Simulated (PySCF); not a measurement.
# NMR shielding calculation, with input and output: C5H10O2

C5H10O2 (pivalic acid), SMILES CC(C)(C)C(=O)O, computed with GIAO KT3/pcSseg-1 NMR shielding, non-relativistic, gas phase (PySCF 2.14.0).

The geometry comes from this level: GFN2-xTB, MD frame at 7725 fs, 400 K. Figures and captions count atoms from 1; the log counts them from 0 in places.

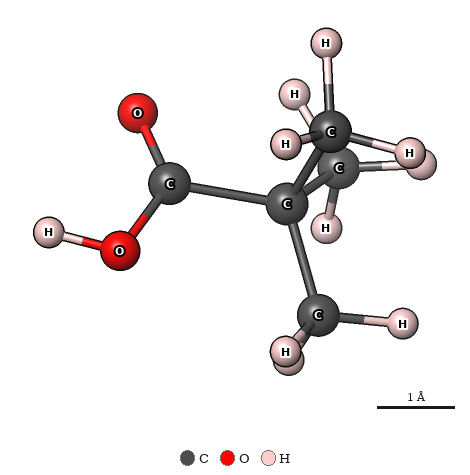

**Figure 1.** The structure as given in the input (ball-and-stick view, seen at a tilt). Bond lengths as drawn: C–C 1.50 to 1.57 Å, C–H 1.05 to 1.18 Å, C–O 1.22 to 1.32 Å and H–O 0.97 Å.

Key numbers

| quantity | value |
| --- | --- |
| outcome | converged |
| total energy | −352.108055 hartree |
| HOMO | −6.23 eV |
| LUMO | −0.80 eV |
| dipole moment | 1.72 D |
| isotropic shielding, C | 12.0 to 154.0 ppm |
| isotropic shielding, O | −70.9 to 147.8 ppm |
| isotropic shielding, H | 26.2 to 31.0 ppm |
| hardware | 1 CPU thread, shared host |
| wall time | 26 s |
| peak memory | 0.6 GiB |

Input
```
{"job": {"kind": "nmr", "xc": "KT3", "basis": "pcSseg-1", "pop": false}, "charge": 0, "multiplicity": 1}
C      0.417009     3.972329    -1.728732
C     -0.129116     2.551691    -1.340782
C     -1.577079     2.605986    -1.734705
C      0.447118     1.401950    -2.152184
C      0.214273     2.515390     0.190012
O     -0.652909     2.969763     0.911420
O      1.333187     1.893508     0.491569
H      0.426461     4.000698    -2.817102
H     -0.230258     4.880249    -1.329662
H      1.408624     4.065208    -1.305327
H     -1.877375     1.588441    -1.733718
H     -1.667593     2.945275    -2.767050
H     -2.043099     3.229961    -0.888466
H      1.566246     1.274833    -1.966123
H      0.029353     0.477294    -1.866059
H      0.079183     1.461218    -3.218543
H      1.407560     1.894011     1.454584
```

The first line tells a small driver script what to run in PySCF; the rest is the geometry in Å.

Launch command:
```bash
OMP_NUM_THREADS=1 python <driver script> task.json out
```

What the program printed
```
coarse grid: 13808 points
cycle   1  E = -351.7814841029  dE =  7.826e-01  |g| = 1.129e+00  |ddm| = 3.514e+00
cycle   2  E = -350.7180012905  dE =  1.063e+00  |g| = 2.442e+00  |ddm| = 3.112e+00
cycle   3  E = -351.9286099483  dE = -1.211e+00  |g| = 7.229e-01  |ddm| = 2.662e+00
cycle   4  E = -352.0362399271  dE = -1.076e-01  |g| = 1.278e-01  |ddm| = 5.833e-01
cycle   5  E = -352.0381597293  dE = -1.920e-03  |g| = 6.369e-02  |ddm| = 9.861e-02
cycle   6  E = -352.0390787466  dE = -9.190e-04  |g| = 1.449e-02  |ddm| = 5.902e-02
cycle   7  E = -352.0391236854  dE = -4.494e-05  |g| = 5.835e-03  |ddm| = 1.784e-02
cycle   8  E = -352.0391315683  dE = -7.883e-06  |g| = 8.745e-04  |ddm| = 6.576e-03
final grid: 132176 points
cycle   9  E = -352.1080114788  dE = -2.419e-04  |g| = 1.587e-02  |ddm| = 6.475e-02
cycle  10  E = -352.1079180599  dE =  9.342e-05  |g| = 2.761e-02  |ddm| = 3.261e-02
cycle  11  E = -352.1080464538  dE = -1.284e-04  |g| = 6.555e-03  |ddm| = 2.257e-02
cycle  12  E = -352.1080549626  dE = -8.509e-06  |g| = 1.444e-03  |ddm| = 5.152e-03
cycle  13  E = -352.1080553178  dE = -3.553e-07  |g| = 3.895e-04  |ddm| = 1.134e-03
cycle  14  E = -352.1080553517  dE = -3.389e-08  |g| = 1.050e-04  |ddm| = 5.100e-04
cycle  15  E = -352.1080553543  dE = -2.578e-09  |g| = 3.008e-05  |ddm| = 1.329e-04
cycle  16  E = -352.1080553545  dE = -2.077e-10  |g| = 7.022e-06  |ddm| = 3.458e-05
```

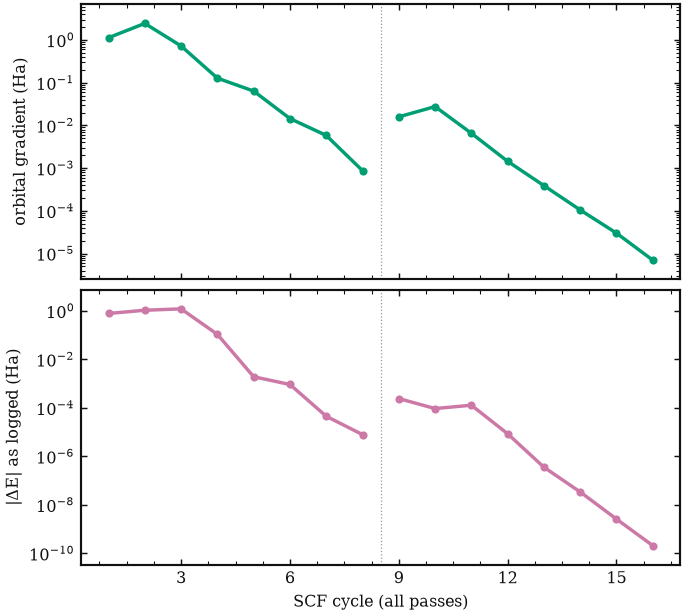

**Figure 2.** Convergence of the self-consistent field: orbital gradient and size of the energy change against the SCF cycle. The dotted line marks the change from a coarse to the final integration grid. The first 8 cycles use a coarse grid, the final grid takes over at cycle 9, and the field converges after 16 cycles in all.

```
converged SCF energy = -352.1080553545

GIAO shielding tensors (ppm)
atom      isotropic    diamagn.    paramagn.     s11        s22        s33       span
  0 C      142.537     246.104    -103.567    119.499    133.688    174.425     54.927
  1 C      137.759     245.876    -108.116    116.766    131.849    164.663     47.897
  2 C      148.908     255.795    -106.887    131.168    137.253    178.304     47.136
  3 C      154.017     252.155     -98.138    133.434    143.915    184.703     51.269
  4 C       11.966     252.170    -240.204    -82.654     43.690     74.860    157.514
  5 O      -70.914     403.868    -474.782   -309.462   -159.816    256.537    565.998
  6 O      147.848     395.272    -247.425     15.202    180.383    247.958    232.756
  7 H       30.476      27.867       2.609     27.289     28.739     35.400      8.112
  8 H       28.174      25.078       3.096     25.562     26.366     32.594      7.031
  9 H       30.072      27.127       2.944     26.056     28.843     35.316      9.260
 10 H       31.043      35.267      -4.224     26.924     29.993     36.212      9.288
 11 H       30.504      32.131      -1.626     27.796     29.272     34.445      6.649
 12 H       27.415      31.560      -4.145     23.304     26.638     32.303      8.999
 13 H       28.624      30.684      -2.061     24.320     26.940     34.612     10.292
 14 H       30.928      36.743      -5.815     28.475     28.801     35.507      7.032
 15 H       29.699      31.291      -1.592     25.959     28.113     35.025      9.066
 16 H       26.153      33.380      -7.226     20.005     23.329     35.126     15.120
```

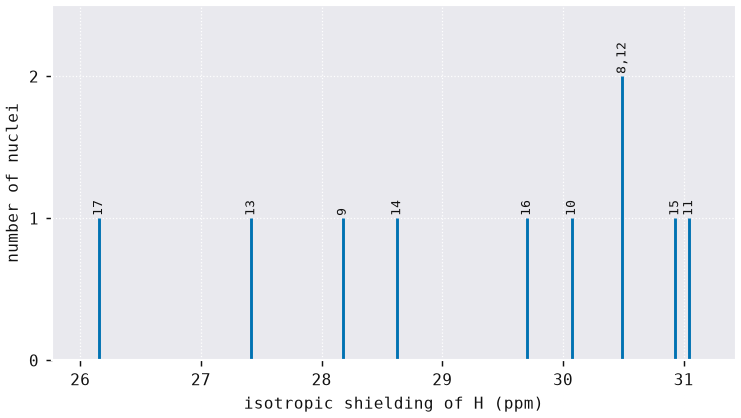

**Figure 3.** Isotropic shieldings of the hydrogen nuclei in this fixed geometry, labelled by atom number; shielding grows to the right, so chemical shift grows to the left. The least shielded is H17 (26.2 ppm), the most shielded H11 (31.0 ppm).

Hardware used: one thread of Arm Neoverse V2. The machine was shared with other jobs.
